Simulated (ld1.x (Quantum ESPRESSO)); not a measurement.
**A TM potential for Tb, from input to tests**

Aim: build the potential from the settings below, then test how well it stands in for the atom: other configurations, scattering, ghost states and the plane-wave cutoff that it needs.

Program: ld1.x (Quantum ESPRESSO) 7.5. Reference atom: PBE, scalar-relativistic, spherical and spin-unpolarised. All values are calculated.

**1. Settings**

The settings as typed:

```
element                 : terbium (Tb, Z = 65)
type                    : norm-conserving Troullier–Martins (Kleinman–Bylander form)
frozen core             : [Xe]
valence charge          : 11
reference configuration : 4f9 5d0 6s2 6p0
partial waves           : 6s (bound): rc 2.95 bohr; 6p (bound, empty): rc 3.50 bohr; 5d (bound, empty): rc 2.50 bohr; 4f (bound): rc 0.90 bohr
local potential         : all-electron potential smoothed inside 2.25 bohr (lloc = -1)
core correction         : Bessel-smoothed model core, default radius (core density twice the valence density)
```

An earlier all-electron run gives the scale for the radii.

All-electron outer shells of the reference configuration (PBE, scalar-relativistic, ld1.x):

| shell | level (eV) | outermost node (bohr) | outermost maximum (bohr) |
| --- | --- | --- | --- |
| 5s | -47.48 | 0.64 | 1.18 |
| 5p | -24.83 | 0.69 | 1.35 |
| 6s | -3.70 | 1.60 | 3.54 |
| 4f | -3.03 | – | 0.56 |
| 5d | -1.30 | 0.78 | 2.12 |
| 6p | -1.17 | 1.96 | 4.83 |

**2. Generating the potential**

The input, Tb.in:

```
 &input
   title='Tb', zed=65., rel=1, dft='PBE', iswitch=3,
   config='[Xe] 4f9 5d0 6s2 6p0',
   nld=4, rlderiv=3.80, eminld=-2.0, emaxld=5.0, deld=0.02
 /
 &inputp
   pseudotype=2, tm=.true., lloc=-1, rcloc=2.25,
   nlcc=.true., new_core_ps=.true.,
   file_pseudopw='Tb.UPF', file_wfcaegen='ae.wfc', file_wfcncgen='nc.wfc', file_beta='beta', file_chi='chi'
 /
4
6S  1  0   2.00   0.00  2.95  2.95  0.0
6P  2  1   0.00   0.00  3.50  3.50  0.0
5D  3  2   0.00   0.00  2.50  2.50  0.0
4F  4  3   9.00   0.00  0.90  0.90  0.0
 &test
   configts(1)='4f9 5d0 6s2 6p0'
 /
```

The run is started by

```
ld1.x < Tb.in > Tb.out
```

What the program wrote to Tb.out (without the banner and most projector matrices):

```text
     Program LD1 v.7.5
     --------------------------- All-electron run ----------------------------

     Tb
     scalar relativistic calculation

     atomic number is 65.00
     dft =PBE   lsd =0 sic =0 latt =0  beta=0.20 tr2=1.0E-14
     Exchange-correlation= PBE
                           (   1   4   3   4   0   0   0)
     mesh =1263 r(mesh) =  99.54529 a.u. xmin = -7.00 dx = 0.01250
     1 Ry =  13.60569312 eV, c = 137.03599908

     n l     nl                  e(Ry)          e(Ha)          e(eV)
     1 0     1S 1( 2.00)     -3811.8057     -1905.9029    -51862.2592
     2 0     2S 1( 2.00)      -631.8709      -315.9354     -8597.0414
     2 1     2P 1( 6.00)      -561.4285      -280.7143     -7638.6239
     3 0     3S 1( 2.00)      -140.1452       -70.0726     -1906.7726
     3 1     3P 1( 6.00)      -118.4253       -59.2126     -1611.2582
     4 0     4S 1( 2.00)       -27.7556       -13.8778      -377.6348
     4 1     4P 1( 6.00)       -20.6065       -10.3033      -280.3658
     3 2     3D 1(10.00)       -90.1443       -45.0722     -1226.4764
     5 0     5S 1( 2.00)        -3.4900        -1.7450       -47.4834
     5 1     5P 1( 6.00)        -1.8249        -0.9125       -24.8292
     4 2     4D 1(10.00)       -10.7983        -5.3992      -146.9188
     4 3     4F 1( 9.00)        -0.2226        -0.1113        -3.0293
     5 2     5D 1( 0.00)        -0.0956        -0.0478        -1.3001
     6 0     6S 1( 2.00)        -0.2723        -0.1361        -3.7045
     6 1     6P 1( 0.00)        -0.0861        -0.0431        -1.1719

     final scf error:  9.3E-15 reached in  29 iterations

     Etot =  -23417.890058 Ry,  -11708.945029 Ha, -318616.625721 eV

     Ekin =   25206.987023 Ry,   12603.493512 Ha,  342958.529995 eV
     Encl =  -57232.422066 Ry,  -28616.211033 Ha, -778686.771319 eV
     Eh   =    9119.289929 Ry,    4559.644965 Ha,  124074.260275 eV
     Exc  =    -511.744945 Ry,    -255.872472 Ha,   -6962.644673 eV

     normalization and overlap integrals

     s(1S/1S) =  1.000000  <r> =   0.0215  <r2> =    0.0006  r(max) =   0.0136
     s(2S/2S) =  1.000000  <r> =   0.0915  <r2> =    0.0099  r(max) =   0.0772
     s(2P/2P) =  1.000000  <r> =   0.0809  <r2> =    0.0080  r(max) =   0.0632
     s(3S/3S) =  1.000000  <r> =   0.2393  <r2> =    0.0655  r(max) =   0.2205
     s(3P/3P) =  1.000000  <r> =   0.2381  <r2> =    0.0657  r(max) =   0.2150
     s(4S/4S) =  1.000000  <r> =   0.5414  <r2> =    0.3309  r(max) =   0.5031
     s(4P/4P) =  1.000000  <r> =   0.5736  <r2> =    0.3743  r(max) =   0.5289
     s(3D/3D) =  1.000000  <r> =   0.2165  <r2> =    0.0551  r(max) =   0.1761
     s(5S/5S) =  1.000000  <r> =   1.3267  <r2> =    1.9829  r(max) =   1.1772
     s(5P/5P) =  1.000000  <r> =   1.5733  <r2> =    2.8232  r(max) =   1.3507
     s(4D/4D) =  1.000000  <r> =   0.6238  <r2> =    0.4517  r(max) =   0.5491
     s(4F/4F) =  1.000000  <r> =   0.9101  <r2> =    1.1651  r(max) =   0.5561
     s(5D/5D) =  1.000000  <r> =   3.4626  <r2> =   15.4701  r(max) =   2.1183
     s(6S/6S) =  1.000000  <r> =   4.1636  <r2> =   19.7612  r(max) =   3.5364
     s(6P/6P) =  1.000000  <r> =   5.9742  <r2> =   41.2636  r(max) =   4.8337

     ------------------------ End of All-electron run ------------------------

     --------------------- Generating NC pseudopotential ---------------------

      Generating local potential from pseudized AE potential:
      Matching radius rcloc =   2.2500

      Local pseudo, rcloc= 2.227 Estimated cut-off energy=     5.05 Ry

      Computing core charge for nlcc:

       r > 0.86 : true rho core
      Core charge pseudized with two Bessel functions
      Integrated core pseudo-charge :  30.09

      Wfc   6S  rcut= 2.932  Using Troullier-Martins method

      Wfc   6P  rcut= 3.492  Using Troullier-Martins method

      Wfc   5D  rcut= 2.523  Using Troullier-Martins method

      Wfc   4F  rcut= 0.905  Using Troullier-Martins method

     ------------------- End of pseudopotential generation -------------------

     [... the all-electron block is printed once more ...]


     Computing logarithmic derivative in   3.78817
     Computing logarithmic derivative in   3.78817
     Computing the partial wave expansion
     R is outside the sphere for l=    0 j= 0.00
     R is outside the sphere for l=    1 j= 0.00
     R is outside the sphere for l=    2 j= 0.00
     R is outside the sphere for l=    3 j= 0.00

     ---------------------- Testing the pseudopotential ----------------------

     Tb
     scalar relativistic calculation

     atomic number is 65.00   valence charge is 11.00
     dft =PBE   lsd =0 sic =0 latt =0  beta=0.20 tr2=1.0E-14
     mesh =1263 r(mesh) =  99.54529 xmin = -7.00 dx = 0.01250

     n l     nl             e AE (Ry)        e PS (Ry)    De AE-PS (Ry)
     4 3     4F   1( 9.00)       -0.22265       -0.22248       -0.00017
     3 2     5D   1( 0.00)       -0.09556       -0.09556       -0.00000
     1 0     6S   1( 2.00)       -0.27228       -0.27228        0.00000
     2 1     6P   1( 0.00)       -0.08613       -0.08613       -0.00000

     eps = 4.6E-15  iter =  9

     Etot =  -23417.890058 Ry,  -11708.945029 Ha, -318616.625721 eV
     Etotps =  -181.738271 Ry,     -90.869135 Ha,   -2472.675139 eV

     Ekin =     313.631237 Ry,     156.815619 Ha,    4267.170368 eV
     Encl =    -223.568433 Ry,    -111.784216 Ha,   -3041.803487 eV
     Ehrt =      94.748229 Ry,      47.374114 Ha,    1289.115326 eV
     Ecxc =    -116.135825 Ry,     -58.067912 Ha,   -1580.108392 eV
     (Ecc =     -85.866294 Ry,     -42.933147 Ha,   -1168.270447 eV)
     Epseu=    -250.413479 Ry,    -125.206740 Ha,   -3407.048954 eV

     ---------------------- End of pseudopotential test ----------------------
```

Run time: 2.4 s. Hardware: 1 thread of Neoverse-V1, shared host. (Generation and the later configuration tests together.)

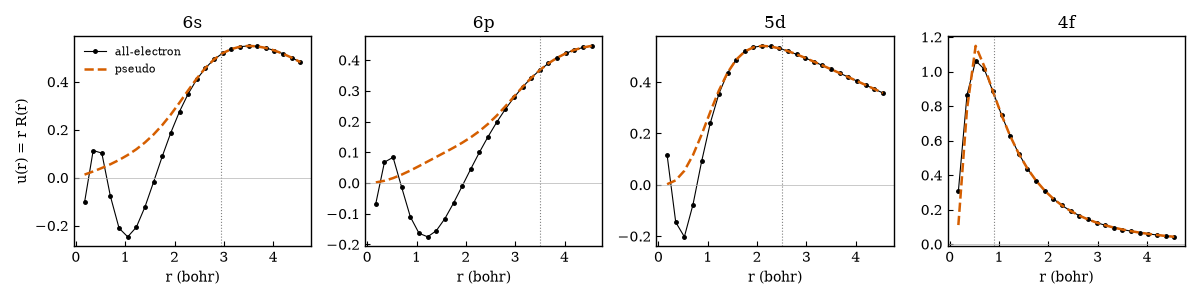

All-electron and pseudo partial waves (6s, 6p, 5d, 4f), with the matching radii dotted. The curves join 26 sampled radii, too few to resolve the innermost nodes.

(Continued in part 2 of 2.)
